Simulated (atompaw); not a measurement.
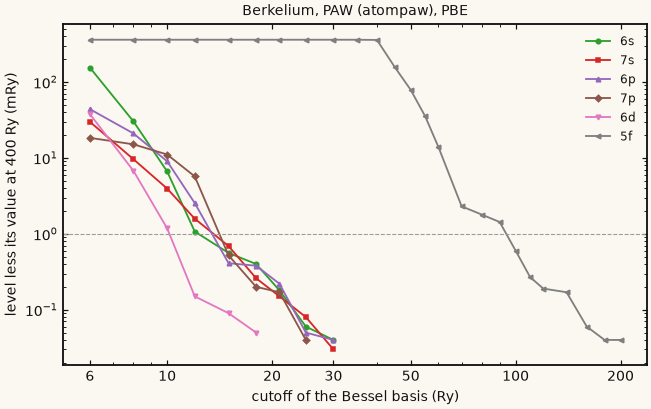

The pseudo-atom Hamiltonian at the reference potential is diagonalised in spherical Bessel functions (20 bohr box) up to the cutoff. Curves: distance of each valence level from its value at 400 Ry.

Input of atompaw 4.2.0.5:

```
Bk 97
GGA-PBE scalarrelativistic loggrid 2001 logderivrange -6 5 276
7 7 6 5 0 0
7 1 0
6 2 0
5 3 9
0 0 0
c
c
c
c
c
v
v
c
c
c
c
v
v
c
c
c
v
c
v
3
2.85 2.75 2.45 2.40
n
n
y
3.8
n
y
2.55
n
custom rrkj vanderbiltortho sinc
bessel
2.15
1.85
2.40
2.85
2.85
2.85
1.40
2.85
```

Run as:
```bash
atompaw < Bk.input > Bk.log
```

Functional and relativity: PBE, scalar-relativistic.

Question: At which cutoff does each level come within 1 mRy for good?

Answer: 6s: 15 Ry; 7s: 15 Ry; 6p: 15 Ry; 7p: 15 Ry; 6d: 12 Ry; 5f: 100 Ry.

Question: What cutoffs are needed for 10 mRy and 1 mRy in the sum of levels?

Answer: 100 Ry and 160 Ry, on the ladder of cutoffs that was run.

Question: Which occupied shell is the hardest?

Answer: 5f: its level needs 100 Ry to come within 1 mRy, against 15 Ry for 7s.

Timing: the atompaw run behind this needed 15 s of wall time on one thread (processor not recorded).
